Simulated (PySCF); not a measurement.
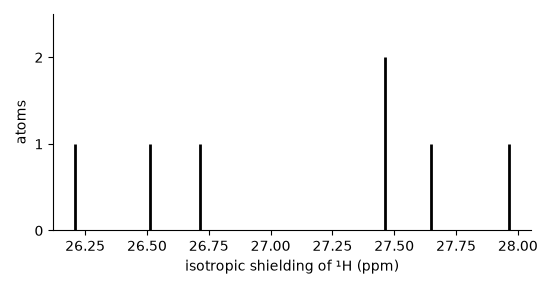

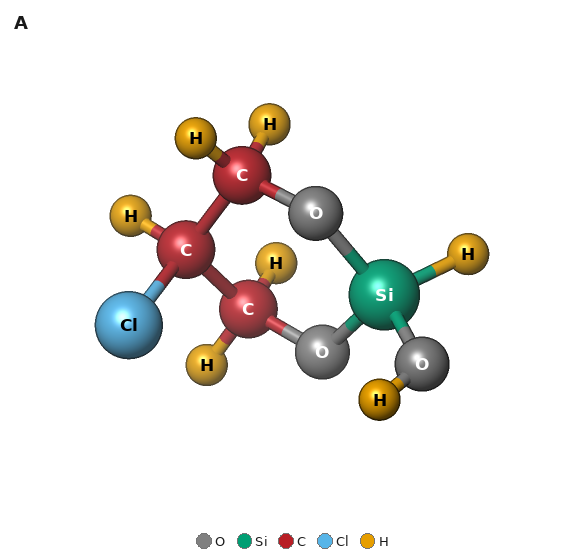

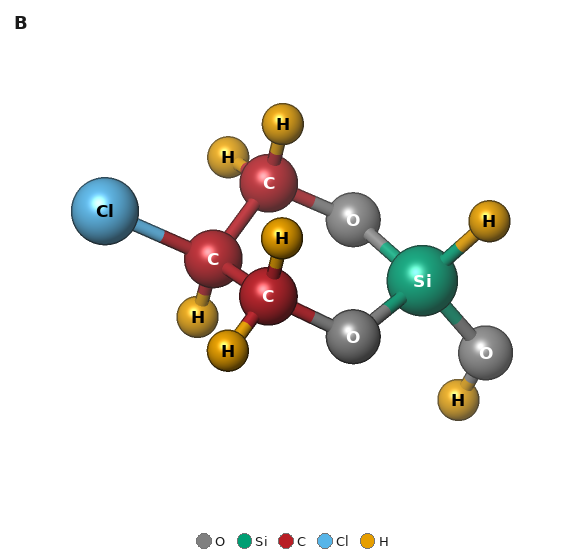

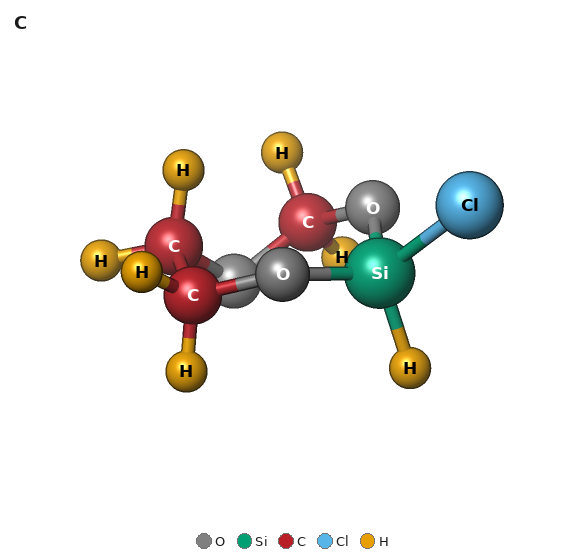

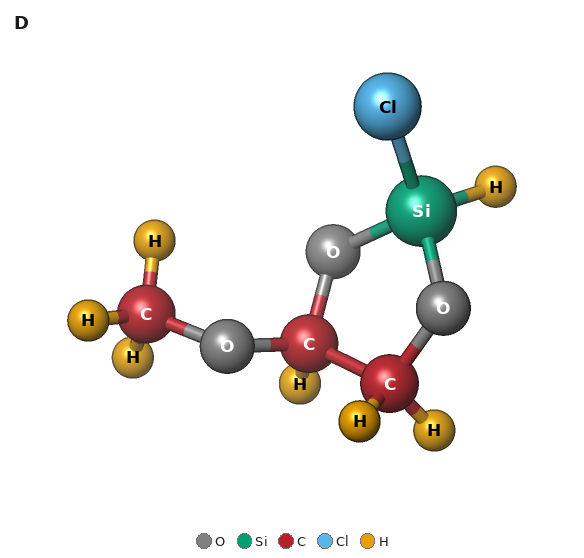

The sticks are computed shieldings of one of the molecules, for one fixed geometry (GFN2-xTB) with near-equal lines merged to their mean. Low shielding means a high chemical shift. Method: GIAO PBE0/pcSseg-1 NMR shielding, non-relativistic, gas phase (PySCF 2.14.0).

Question: Which molecule gives this pattern?

Answer: C, `Cl[Si@H]1OCCOCO1`. Its 7 H atoms give lines at 26.21, 26.51, 26.71, 27.46 (2 atoms), 27.65, 27.96 ppm.

The geometry is semi-empirical. Around Si such bond lengths and angles can be off by a tenth of an ångström or more and by several degrees, and values that hang on the shape move with them.

Cost: 4 timed runs behind this (PBE0/pcSseg-1 NMR shielding; inputs of 15 atoms) took 55 to 67 s of wall time each, on one thread of Arm Neoverse N1. The hosts were shared with other jobs, which can slow a run.
